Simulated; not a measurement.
# Dielectric response of Li2Se (111) films, part 3 of 4

How well do thin antifluorite Li2Se (111) films screen a perpendicular field?

Plane-wave DFT, PBE, built-in PAW (the session's first sound run).

So far. Step 9 (Relaxation, 9 atoms, units 3): The gap is 3.22 eV, with the valence edge 4.64 eV and the conduction edge 1.42 eV under the upper vacuum level. Step 10 (Atoms held, 9 atoms, units 3, field 0.05 V/Å): The dipole is 0.0370 e·Å, and the gap on the mesh 3.198 eV.

### Step 11. Single point, 9 atoms, units 3, field -0.05 V/Å

input.yaml reads:

```yaml
crystal:
  lattice:
    - [4.2426406861, -2.9e-09, 0.0]
    - [-2.1213203406, 3.6742346148, 0.0]
    - [0.0, 0.0, 26.6602540378]
  atoms:
    - { symbol: Li, position: [0.6666666667, 0.3333333333, 0.3446618159] }
    - { symbol: Se, position: [0.3333333333, 0.6666666667, 0.3686589548] }
    - { symbol: Li, position: [0.0, 0.0, 0.4032218826] }
    - { symbol: Li, position: [0.3333333333, 0.6666666667, 0.4668964153] }
    - { symbol: Se, position: [0.0, 0.0, 0.5000000009] }
    - { symbol: Li, position: [0.6666666667, 0.3333333333, 0.5331035836] }
    - { symbol: Li, position: [0.0, 0.0, 0.5967781161] }
    - { symbol: Se, position: [0.6666666667, 0.3333333333, 0.6313410466] }
    - { symbol: Li, position: [0.3333333333, 0.6666666667, 0.6553381841] }
kpoints:
  mp_grid: { grid: [6, 6, 1] }
hamiltonian:
  xc: pbe
scf:
  occupations: { method: fixed }
  convergence: { dr2_threshold: 1.0e-10 }
efield:
  axis: 3
  dipole_correction: true
  ramp_position: 0.97
  ramp_width: 0.06
  amplitude: -0.05
output:
  write_potential: true
  write_density: true
  volumetric_format: npy
```

Started as:

```sh
$ dft run input.yaml --threads 4 --pin off --max-ram 12288MiB --backend cpu --events-out ev --progress --plain --runs-dir out
```

Numbers of over 12 decimals in the logs are rounded to 6 here.

What it wrote:

```text
[...]
Crystal: 9 atoms, lattice volume = 415.592 Å³
Basis set: ecut = 420 eV, 8087 PW (Γ)
Bands: 42, of which v1, the nominal top of the filled ones, is band 33 counted from 1 (32 counted from 0)
Symmetry: 6 space group operations
k-points: 7 of 36 (time reversal used)
[...]
k-point 0: bands = [... 29 lower, -1.7088, -1.7088, -1.5064, -1.5064, 1.6914, 2.1130, 2.8178, 3.2065, ... 5 higher]
  k-point 1: bands = [... 29 lower, -2.1496, -1.9383, -1.8280, -1.6639, 2.1472, 2.3908, 3.1578, 3.4323, ... 5 higher]
  k-point 2: bands = [... 29 lower, -2.3816, -2.3228, -1.9739, -1.9131, 2.3148, 2.8190, 3.0942, 3.4411, ... 5 higher]
  k-point 6: bands = [... 29 lower, -3.0519, -2.5769, -2.2391, -2.1695, 3.1258, 3.1901, 3.8978, 4.6010, ... 5 higher]
[key lines of the parts left out:]
SCF converged after 12 iterations
Free energy (F): -17646.242521 eV
Fermi energy:    -1.506432 eV
Dipole field:    D = -0.016115 V/Å  (p = -0.037011 e·Å, saw-weighted, corrected)
```

The job ended after 4.7 s (4 threads of Arm Neoverse V1, shared host; peak memory 0.7 GiB; 17 s of CPU time).

The dipole is -0.0370 e·Å, and the gap on the mesh 3.198 eV.

### Step 12. Response with the atoms held, 9 atoms, units 3

This step: plane-wave DFT, PBE, built-in PAW; response to a field along the normal, atoms held.

Local field over the applied field, running mean. From the potentials at -0.05 and 0.05 V/Å; running mean over 3.464 Å, taken twice. Table of local field over applied field by z:

```tsv
z (Å)	local field over applied field
5	0.980
6	0.916
7	0.778
8	0.581
9	0.391
10	0.268
11	0.221
12	0.220
13	0.223
14	0.222
15	0.218
16	0.229
17	0.300
18	0.450
19	0.651
20	0.833
21	0.945
22	0.988
```

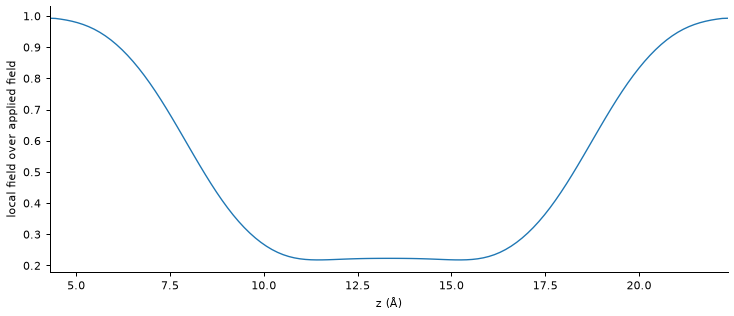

Local field over applied field, plotted against z.

The induced dipole is that of a conductor 8.59 Å thick.

### Step 13. Relaxing in the field, 9 atoms, units 3, field 0.05 V/Å

This step: plane-wave DFT, PBE, built-in PAW.

The same pair of relaxations in the field for this thickness.

Changes to input.yaml since step 11:

```diff
@@ -27,3 +27,6 @@
   ramp_width: 0.06
-  amplitude: -0.05
+  amplitude: 0.05
+relax:
+  f_tol: 0.0006
+  max_steps: 70
 output:
```

What it wrote:

```text
[...]
Crystal: 9 atoms, lattice volume = 415.592 Å³
Basis set: ecut = 420 eV, 8087 PW (Γ), exchange–correlation on 60×60×360 points (8 copies of the dense FFT grid, shifted against one another)
Bands: 42, of which v1, the nominal top of the filled ones, is band 33 counted from 1 (32 counted from 0)
Symmetry: 6 space group operations
k-points: 7 of 36 (time reversal used)
[...]
- { symbol: Se, position: [0.333333, 0.666667, 0.368526] }
    - { symbol: Li, position: [0, 0, 0.403243] }
    - { symbol: Li, position: [0.333333, 0.666667, 0.466902] }
    - { symbol: Se, position: [0, 0, 0.499883] }
    - { symbol: Li, position: [0.666667, 0.333333, 0.533118] }
    - { symbol: Li, position: [0, 0, 0.596785] }
    - { symbol: Se, position: [0.666667, 0.333333, 0.631196] }
    - { symbol: Li, position: [0.333333, 0.666667, 0.655497] }
[key lines of the parts left out:]
SCF converged after 6 iterations
Free energy (F): -17646.242693 eV
Fermi energy:    -1.509093 eV
Dipole field:    D = 0.019051 V/Å  (p = 0.043756 e·Å, saw-weighted, corrected)
```

Elapsed: 8.9 s, on 4 threads; peak memory 0.71 GiB.

The steps of the relaxation:

```tsv
step	energy less that of the first step (eV)	largest force component (eV/Å)
1	0.0000	0.0221
2	-0.0001	0.0097
3	-0.0002	0.0003
```

Forces are held to the 6 operations that the run works with; a distortion that breaks them can't arise in this run.

Final coordinates:

```xyz
9
Lattice="4.2426 0.0000 0.0000 -2.1213 3.6742 0.0000 0.0000 0.0000 26.6603" Properties=species:S:1:pos:R:3
Li    2.1213    1.2247    9.1938
Se    0.0000    2.4495    9.8250
Li    0.0000    0.0000   10.7506
Li    0.0000    2.4495   12.4477
Se    0.0000    0.0000   13.3270
Li    2.1213    1.2247   14.2131
Li    0.0000    0.0000   15.9104
Se    2.1213    1.2247   16.8279
Li    0.0000    2.4495   17.4757
```

The relaxation took 3 steps and lowered the energy by 1.7e-4 eV; the largest force on the free atoms ends at 2.7e-4 eV/Å.

The dipole is 0.0438 e·Å, and the gap on the mesh 3.209 eV.

### Step 14. Relaxing in the field, 9 atoms, units 3, field -0.05 V/Å

The opposite sign, again from the field-free geometry; the difference of the two cancels what relaxes without a field.

Changes to input.yaml since step 13:

```diff
@@ -27,3 +27,3 @@
   ramp_width: 0.06
-  amplitude: 0.05
+  amplitude: -0.05
 relax:
```

What it wrote:

```text
[...]
Crystal: 9 atoms, lattice volume = 415.592 Å³
Basis set: ecut = 420 eV, 8087 PW (Γ), exchange–correlation on 60×60×360 points (8 copies of the dense FFT grid, shifted against one another)
Bands: 42, of which v1, the nominal top of the filled ones, is band 33 counted from 1 (32 counted from 0)
Symmetry: 6 space group operations
k-points: 7 of 36 (time reversal used)
[...]
- { symbol: Se, position: [0.333333, 0.666667, 0.368804] }
    - { symbol: Li, position: [0, 0, 0.403215] }
    - { symbol: Li, position: [0.333333, 0.666667, 0.466882] }
    - { symbol: Se, position: [0, 0, 0.500117] }
    - { symbol: Li, position: [0.666667, 0.333333, 0.533098] }
    - { symbol: Li, position: [0, 0, 0.596757] }
    - { symbol: Se, position: [0.666667, 0.333333, 0.631474] }
    - { symbol: Li, position: [0.333333, 0.666667, 0.655150] }
[key lines of the parts left out:]
SCF converged after 6 iterations
Free energy (F): -17646.242693 eV
Fermi energy:    -1.509093 eV
Dipole field:    D = -0.019052 V/Å  (p = -0.043756 e·Å, saw-weighted, corrected)
```

The job ended after 8.9 s (4 threads; peak memory 0.7 GiB; 33 s of CPU time).

The steps of the relaxation:

```tsv
step	energy less that of the first step (eV)	largest force component (eV/Å)
1	0.0000	0.0221
2	-0.0001	0.0097
3	-0.0002	0.0003
```

The run keeps the 6 symmetry operations that it works with, so distortions that break them were not tested.

The relaxation took 3 steps and lowered the energy by 1.7e-4 eV; the largest force on the free atoms ends at 2.7e-4 eV/Å.

The dipole is -0.0438 e·Å, and the gap on the mesh 3.209 eV.

### Step 15. Response with the atoms relaxed, 9 atoms, units 3

This step: plane-wave DFT, PBE, built-in PAW; response to a field along the normal, atoms relaxed.

Local field over the applied field, running mean. From the potentials at -0.05 and 0.05 V/Å; running mean over 3.464 Å, taken twice. The local field over applied field by z:

```tsv
z (Å)	local field over applied field
5	0.980
6	0.880
7	0.691
8	0.467
9	0.227
10	0.156
11	0.104
12	0.125
13	0.140
14	0.144
15	0.114
16	0.116
17	0.168
18	0.298
19	0.553
20	0.756
21	0.932
22	0.989
```

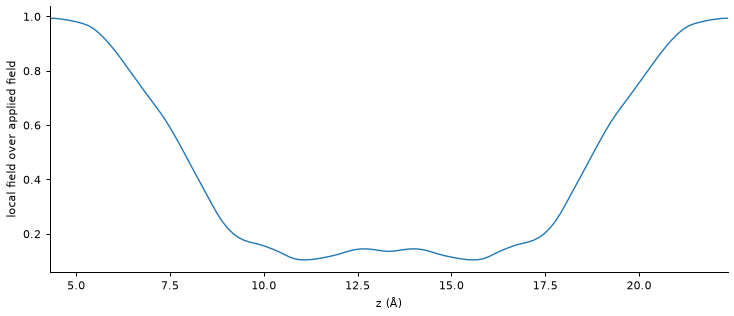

Local field over applied field against z.

The induced dipole is that of a conductor 10.16 Å thick.

### Step 16. Relaxing the slab, 15 atoms, units 5

This step: plane-wave DFT, PBE, built-in PAW.

System of this step: Li2Se (111), 5 units. The cell holds 15 atoms: 10 Li and 5 Se. Its edges and angles: a = 4.243 Å, b = 4.243 Å, c = 33.588 Å, α = 90.0°, β = 90.0°, γ = 120.0°. It derives from Li2Se (antifluorite Li2Se). Vacuum lies along c.

The next thickness, treated alike, so that differences show the interior and the faces cancel.

input.yaml reads:

```yaml
crystal:
  lattice:
    - [4.24264069, 0.0, 0.0]
    - [-2.12132034, 3.67423461, 0.0]
    - [0.0, 0.0, 33.5884572681]
  atoms:
    - { symbol: Li, position: [0.66666667, 0.33333333, 0.2679491924] }
    - { symbol: Se, position: [0.33333333, 0.66666667, 0.2937326155] }
    - { symbol: Li, position: [0.0, 0.0, 0.3195160386] }
    - { symbol: Li, position: [0.33333333, 0.66666667, 0.3710828847] }
    - { symbol: Se, position: [0.0, 0.0, 0.3968663077] }
    - { symbol: Li, position: [0.66666667, 0.33333333, 0.4226497308] }
    - { symbol: Li, position: [0.0, 0.0, 0.4742165769] }
    - { symbol: Se, position: [0.66666667, 0.33333333, 0.5] }
    - { symbol: Li, position: [0.33333333, 0.66666667, 0.5257834231] }
    - { symbol: Li, position: [0.66666667, 0.33333333, 0.5773502692] }
    - { symbol: Se, position: [0.33333333, 0.66666667, 0.6031336923] }
    - { symbol: Li, position: [0.0, 0.0, 0.6289171153] }
    - { symbol: Li, position: [0.33333333, 0.66666667, 0.6804839614] }
    - { symbol: Se, position: [0.0, 0.0, 0.7062673845] }
    - { symbol: Li, position: [0.66666667, 0.33333333, 0.7320508076] }
kpoints:
  mp_grid: { grid: [6, 6, 1] }
hamiltonian:
  xc: pbe
scf:
  occupations: { method: fixed }
  convergence: { dr2_threshold: 1.0e-09 }
efield:
  axis: 3
  dipole_correction: true
  ramp_position: 0.97
  ramp_width: 0.06
relax:
  f_tol: 0.003
  max_steps: 100
output:
  eigenvalues: true
  dos: { projected: true, e_range: [-7, 7] }
  write_potential: true
  write_density: true
  volumetric_format: npy
checkpoint:
  write: rel5.run
  compress: false
  write_wavefunctions: false
```

What it wrote:

```text
[...]
Crystal: 15 atoms, lattice volume = 523.592 Å³
Basis set: ecut = 420 eV, 10175 PW (Γ), exchange–correlation on 60×60×450 points (8 copies of the dense FFT grid, shifted against one another)
Bands: 70, of which v1, the nominal top of the filled ones, is band 55 counted from 1 (54 counted from 0)
Symmetry: 6 space group operations
[...]
- { symbol: Li, position: [0.666667, 0.333333, 0.577491] }
    - { symbol: Se, position: [0.333333, 0.666667, 0.603241] }
    - { symbol: Li, position: [6.06580909641496e-19, 2.021936369707818e-19, 0.629607] }
    - { symbol: Li, position: [0.333333, 0.666667, 0.680090] }
    - { symbol: Se, position: [1.127150694216067e-18, 3.757168988592006e-19, 0.707550] }
    - { symbol: Li, position: [0.666667, 0.333333, 0.726596] }
[key lines of the parts left out:]
SCF converged after 8 iterations
Free energy (F): -29410.773575 eV
Fermi energy:    -0.455335 eV
Dipole field:    D = 0.000000 V/Å  (p = 0.000000 e·Å, saw-weighted, corrected)
Work function:   Φ+ = 4.5790 eV   Φ− = 4.5789 eV
```

The job ended after 52 s (4 threads; peak memory 1.1 GiB; 3.4 min of CPU time).

The steps of the relaxation:

```tsv
step	energy less that of the first step (eV)	largest force component (eV/Å)
1	0.0000	0.3971
2	-0.0712	0.1352
3	-0.0788	0.0182
4	-0.0790	0.0112
5	-0.0791	0.0008
```

The run keeps the 6 symmetry operations that it works with, so distortions that break them were not tested.

The atoms that moved most (Å):

```tsv
atom	dx	dy	dz	length
Li1	0.000	0.000	0.183	0.183
Li15	0.000	0.000	-0.183	0.183
Se14	0.000	0.000	0.043	0.043
Se2	0.000	0.000	-0.043	0.043
Li12	0.000	0.000	0.023	0.023
Li4	0.000	0.000	-0.023	0.023
Li3	0.000	0.000	0.013	0.013
Li13	0.000	0.000	-0.013	0.013
```

Running mean over 3.464 Å of the planar mean; the ramp of the sawtooth is left out. Electron's electrostatic potential energy less the highest filled level against z:

```tsv
z (Å)	electron's electrostatic potential energy less the highest filled level (eV)
4	4.58
6	4.55
8	2.42
10	-0.186
12	-0.123
14	-0.0985
16	-0.114
18	-0.112
20	-0.112
22	-0.161
24	-0.0383
26	3.30
28	4.57
30	4.58
```

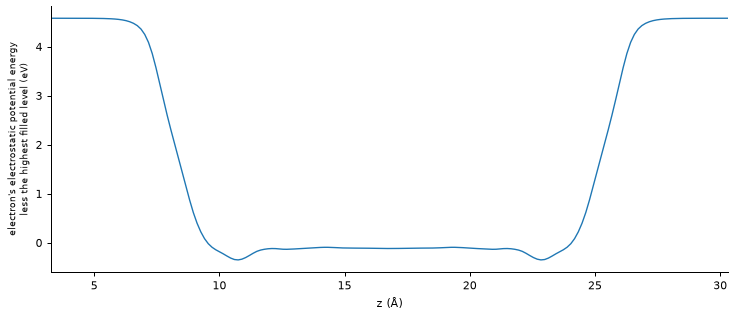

Electron's electrostatic potential energy less the highest filled level against z.

The relaxation took 5 steps and lowered the energy by 0.079 eV; the largest force on the free atoms ends at 7.9e-4 eV/Å.

The gap is 3.17 eV, with the valence edge 4.58 eV and the conduction edge 1.41 eV under the upper vacuum level.

### Step 17. Atoms held, 15 atoms, units 5, field 0.05 V/Å

input.yaml reads:

```yaml
crystal:
  lattice:
    - [4.2426406861, -2.9e-09, 0.0]
    - [-2.1213203406, 3.6742346148, 0.0]
    - [0.0, 0.0, 33.5884572681]
  atoms:
    - { symbol: Li, position: [0.6666666667, 0.3333333333, 0.2734037563] }
    - { symbol: Se, position: [0.3333333333, 0.6666666667, 0.2924502321] }
    - { symbol: Li, position: [0.0, 0.0, 0.319909557] }
    - { symbol: Li, position: [0.3333333333, 0.6666666667, 0.3703927647] }
    - { symbol: Se, position: [0.0, 0.0, 0.396758548] }
    - { symbol: Li, position: [0.6666666667, 0.3333333333, 0.4225093515] }
    - { symbol: Li, position: [0.0, 0.0, 0.4741850785] }
    - { symbol: Se, position: [0.6666666667, 0.3333333333, 0.4999999998] }
    - { symbol: Li, position: [0.3333333333, 0.6666666667, 0.5258149215] }
    - { symbol: Li, position: [0.6666666667, 0.3333333333, 0.5774906484] }
    - { symbol: Se, position: [0.3333333333, 0.6666666667, 0.6032414518] }
    - { symbol: Li, position: [0.0, 0.0, 0.6296072354] }
    - { symbol: Li, position: [0.3333333333, 0.6666666667, 0.6800904432] }
    - { symbol: Se, position: [0.0, 0.0, 0.7075497681] }
    - { symbol: Li, position: [0.6666666667, 0.3333333333, 0.7265962438] }
kpoints:
  mp_grid: { grid: [6, 6, 1] }
hamiltonian:
  xc: pbe
scf:
  occupations: { method: fixed }
  convergence: { dr2_threshold: 1.0e-10 }
efield:
  axis: 3
  dipole_correction: true
  ramp_position: 0.97
  ramp_width: 0.06
  amplitude: 0.05
output:
  write_potential: true
  write_density: true
  volumetric_format: npy
```

What it wrote:

```text
[...]
Crystal: 15 atoms, lattice volume = 523.592 Å³
Basis set: ecut = 420 eV, 10175 PW (Γ)
Bands: 70, of which v1, the nominal top of the filled ones, is band 55 counted from 1 (54 counted from 0)
Symmetry: 6 space group operations
k-points: 7 of 36 (time reversal used)
[...]
k-point 0: bands = [... 51 lower, -0.5717, -0.5717, -0.4421, -0.4421, 2.7089, 2.9665, 3.5221, 3.9042, ... 11 higher]
  k-point 1: bands = [... 51 lower, -0.9300, -0.7493, -0.6828, -0.5846, 3.1245, 3.3806, 3.9155, 4.1981, ... 11 higher]
  k-point 2: bands = [... 51 lower, -1.1069, -1.0807, -0.8755, -0.8534, 3.2181, 3.5314, 3.8871, 4.1403, ... 11 higher]
  k-point 6: bands = [... 51 lower, -1.5098, -1.4815, -1.2752, -1.1305, 4.0193, 4.2533, 4.4310, 4.4502, ... 11 higher]
[key lines of the parts left out:]
SCF converged after 13 iterations
Free energy (F): -29410.775073 eV
Fermi energy:    -0.442116 eV
Dipole field:    D = 0.020746 V/Å  (p = 0.060029 e·Å, saw-weighted, corrected)
```

Wall time 12 s (4 threads); peak memory 1.1 GiB; 45 s of CPU time.

The dipole is 0.0600 e·Å, and the gap on the mesh 3.151 eV.

### Step 18. Atoms held, 15 atoms, units 5, field -0.05 V/Å

Changes to input.yaml since step 17:

```diff
@@ -33,3 +33,3 @@
   ramp_width: 0.06
-  amplitude: 0.05
+  amplitude: -0.05
 output:
```

What it wrote:

```text
[...]
Crystal: 15 atoms, lattice volume = 523.592 Å³
Basis set: ecut = 420 eV, 10175 PW (Γ)
Bands: 70, of which v1, the nominal top of the filled ones, is band 55 counted from 1 (54 counted from 0)
Symmetry: 6 space group operations
k-points: 7 of 36 (time reversal used)
[...]
k-point 0: bands = [... 51 lower, -0.5717, -0.5717, -0.4421, -0.4421, 2.7089, 2.9665, 3.5221, 3.9042, ... 11 higher]
  k-point 1: bands = [... 51 lower, -0.9300, -0.7493, -0.6828, -0.5846, 3.1245, 3.3806, 3.9155, 4.1981, ... 11 higher]
  k-point 2: bands = [... 51 lower, -1.1069, -1.0807, -0.8755, -0.8534, 3.2181, 3.5314, 3.8871, 4.1403, ... 11 higher]
  k-point 6: bands = [... 51 lower, -1.5098, -1.4815, -1.2752, -1.1305, 4.0193, 4.2533, 4.4310, 4.4502, ... 11 higher]
[key lines of the parts left out:]
SCF converged after 13 iterations
Free energy (F): -29410.775073 eV
Fermi energy:    -0.442116 eV
Dipole field:    D = -0.020746 V/Å  (p = -0.060029 e·Å, saw-weighted, corrected)
```

Run time: 11 s. Hardware: 4 threads; peak memory 1.1 GiB.

The dipole is -0.0600 e·Å, and the gap on the mesh 3.151 eV.

### Step 19. Response with the atoms held, 15 atoms, units 5

This step: plane-wave DFT, PBE, built-in PAW; response to a field along the normal, atoms held.

Local field over the applied field, running mean. From the potentials at -0.05 and 0.05 V/Å; running mean over 3.464 Å, taken twice. The local field over applied field by z:

```tsv
z (Å)	local field over applied field
5.0	0.979
7.5	0.683
10.0	0.267
12.5	0.223
15.0	0.230
17.5	0.230
20.0	0.227
22.5	0.220
25.0	0.462
27.5	0.906
```

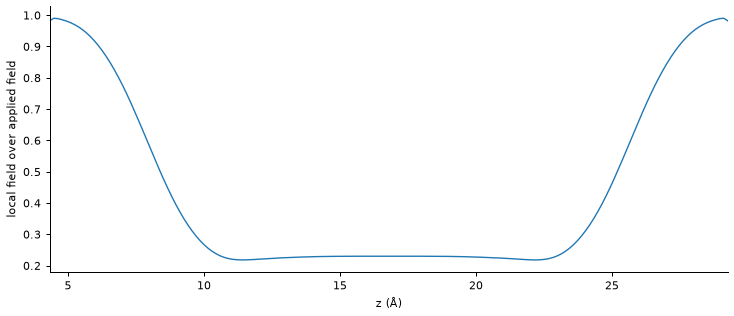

Local field over applied field, plotted against z.

The induced dipole is that of a conductor 13.94 Å thick.

### Step 20. Relaxing in the field, 15 atoms, units 5, field 0.05 V/Å

This step: plane-wave DFT, PBE, built-in PAW.

The same pair of relaxations in the field for this thickness.

Changes to input.yaml since step 18:

```diff
@@ -33,3 +33,6 @@
   ramp_width: 0.06
-  amplitude: -0.05
+  amplitude: 0.05
+relax:
+  f_tol: 0.0006
+  max_steps: 70
 output:
```

What it wrote:

```text
[...]
Crystal: 15 atoms, lattice volume = 523.592 Å³
Basis set: ecut = 420 eV, 10175 PW (Γ), exchange–correlation on 60×60×450 points (8 copies of the dense FFT grid, shifted against one another)
Bands: 70, of which v1, the nominal top of the filled ones, is band 55 counted from 1 (54 counted from 0)
Symmetry: 6 space group operations
k-points: 7 of 36 (time reversal used)
[...]
- { symbol: Se, position: [0.666667, 0.333333, 0.499914] }
    - { symbol: Li, position: [0.333333, 0.666667, 0.525836] }
    - { symbol: Li, position: [0.666667, 0.333333, 0.577509] }
    - { symbol: Se, position: [0.333333, 0.666667, 0.603149] }
    - { symbol: Li, position: [0, 0, 0.629620] }
    - { symbol: Li, position: [0.333333, 0.666667, 0.680091] }
    - { symbol: Se, position: [0, 0, 0.707436] }
    - { symbol: Li, position: [0.666667, 0.333333, 0.726721] }
[key lines of the parts left out:]
SCF converged after 7 iterations
Free energy (F): -29410.775326 eV
Fermi energy:    -0.451955 eV
Dipole field:    D = 0.024197 V/Å  (p = 0.070014 e·Å, saw-weighted, corrected)
```

It took 20 s on 4 threads; peak memory 1.1 GiB; 79 s of CPU time.

The relaxation took 3 steps and lowered the energy by 2.5e-4 eV; the largest force on the free atoms ends at 2.4e-4 eV/Å.

The dipole is 0.0700 e·Å, and the gap on the mesh 3.164 eV.

### Step 21. Field on, atoms free, 15 atoms, units 5, field -0.05 V/Å

The opposite sign, again from the field-free geometry; the difference of the two cancels what relaxes without a field.

Changes to input.yaml since step 20:

```diff
@@ -33,3 +33,3 @@
   ramp_width: 0.06
-  amplitude: 0.05
+  amplitude: -0.05
 relax:
```

What it wrote:

```text
[...]
Crystal: 15 atoms, lattice volume = 523.592 Å³
Basis set: ecut = 420 eV, 10175 PW (Γ), exchange–correlation on 60×60×450 points (8 copies of the dense FFT grid, shifted against one another)
Bands: 70, of which v1, the nominal top of the filled ones, is band 55 counted from 1 (54 counted from 0)
Symmetry: 6 space group operations
k-points: 7 of 36 (time reversal used)
[...]
- { symbol: Se, position: [0.666667, 0.333333, 0.500086] }
    - { symbol: Li, position: [0.333333, 0.666667, 0.525788] }
    - { symbol: Li, position: [0.666667, 0.333333, 0.577461] }
    - { symbol: Se, position: [0.333333, 0.666667, 0.603318] }
    - { symbol: Li, position: [0, 0, 0.629588] }
    - { symbol: Li, position: [0.333333, 0.666667, 0.680054] }
    - { symbol: Se, position: [0, 0, 0.707639] }
    - { symbol: Li, position: [0.666667, 0.333333, 0.726428] }
[key lines of the parts left out:]
SCF converged after 7 iterations
Free energy (F): -29410.775326 eV
Fermi energy:    -0.451955 eV
Dipole field:    D = -0.024197 V/Å  (p = -0.070014 e·Å, saw-weighted, corrected)
```

Run time: 21 s. Hardware: 4 threads; peak memory 1.1 GiB; 81 s of CPU time.

The relaxation took 3 steps and lowered the energy by 2.5e-4 eV; the largest force on the free atoms ends at 2.4e-4 eV/Å.

The dipole is -0.0700 e·Å, and the gap on the mesh 3.164 eV.

(Continued in part 4 of 4.)

[Logs are printed without paths, hosts, clocks, repeated set-up lines and the standing remarks that a program may print on its own settings, such as how far it seeks lower states.]

[Hosts, paths, dates, database ids (printed as entryN), source tags and the programs' standing remarks are cut or masked in the printed files.]

[Maps of the electrostatic potential energy from the program leave out the sawtooth potential of an applied field or a dipole correction, so their vacuum need not be flat; planar profiles and work functions include it.]
